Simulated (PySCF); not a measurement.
## Electronic structure of C6H8F4 in real space

```xyz
18

F     2.7963   -0.6077   -0.2577
C     1.6975   -0.5480    0.5290
F     1.6726    0.6924    1.0815
C     0.4628   -0.8029   -0.3076
C    -0.8172   -0.9015    0.5255
F    -0.6139   -1.5788    1.7054
C    -1.2554    0.5425    0.7533
C    -0.7270    1.3192   -0.4646
C     0.1442    0.3429   -1.2622
F    -0.5941   -0.1796   -2.3095
H     1.8031   -1.2809    1.3446
H     0.6614   -1.7233   -0.8759
H    -1.5732   -1.4584   -0.0511
H    -2.3429    0.6250    0.8859
H    -0.7821    0.8906    1.6827
H    -0.1374    2.1921   -0.1547
H    -1.5277    1.6768   -1.1273
H     1.0484    0.8018   -1.6904
```

Geometry: PBE0-D3(BJ)/def2-SVP.

Level of theory: PySCF 2.14.0, PBE0/pcSseg-1, SCF density, gas phase, non-relativistic.

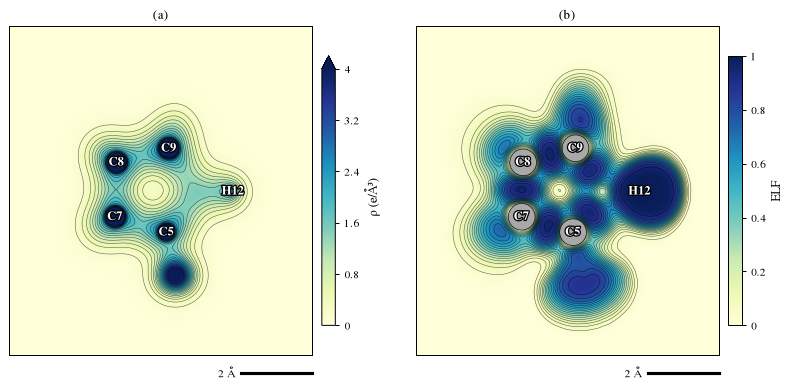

Figure 1. (a) total electron density; (b) electron localisation function on the plane of atoms C7, C8 and C9. Grey discs cover the atomic cores in the ELF map.

Q: Interpret the plot.

A:
- The section cuts through C and H sites.
- C–C (1.53 Å): ρ at the midpoint is about 1.7 e/Å³; the ELF peaks at about 0.95 between the atoms: a shared electron pair.
- The ELF also peaks beside F6, away from the bonds: lone-pair regions.

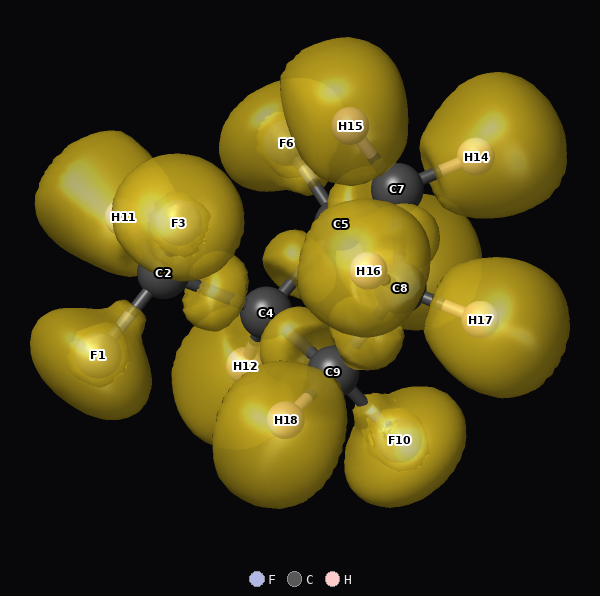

Figure 2. Isosurface of the ELF at 0.75 (yellow), seen at a tilt. Core shells and regions of very low density are left out.

Q: Where are the electrons localised?

A: At this value the surface marks out six regions between bonded C–C atoms (shared pairs), eight regions around hydrogen nuclei and four regions on F in which the atom's valence shell and bonds are merged. Along the contacts the grid gives the following. C–F (1.35 Å): the ELF peaks at about 0.85 between the atoms, as expected for a shared but strongly polarised pair. C–C (1.51 Å): the ELF peaks at about 0.95 between the atoms (a covalent bond).

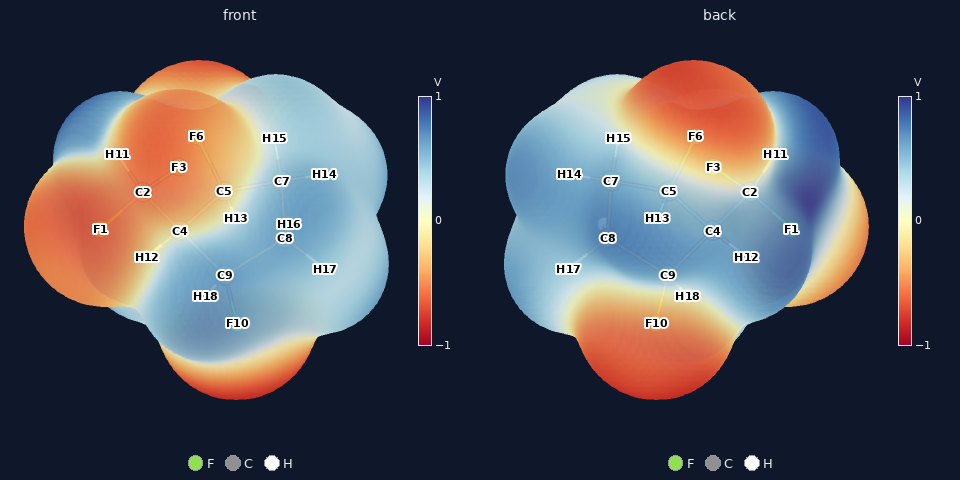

Figure 3. The electrostatic potential painted on the density surface at 0.001 e/bohr³, seen from the front and from behind; red is negative and blue positive.

Q: Which sites attract a positive test charge, and which a negative one?

A: A positive charge is drawn to the negative regions and a negative charge to the positive ones. The most negative region (about −0.8 V, or −18 kcal/mol for a unit charge) lies over F10, the most positive (about +0.9 V, or +21 kcal/mol for a unit charge) over C2, C4 and H11.

Q: What dipole moment does the calculation give?

A: Its dipole moment is 0.98 D.

Cost: the PBE0/pcSseg-1 NMR shielding run behind this (18 atoms in its input) needed 61 s of wall time on one thread of Arm Neoverse V1, with a peak memory of 0.87 GiB. The host was shared with other jobs, which can slow a run.
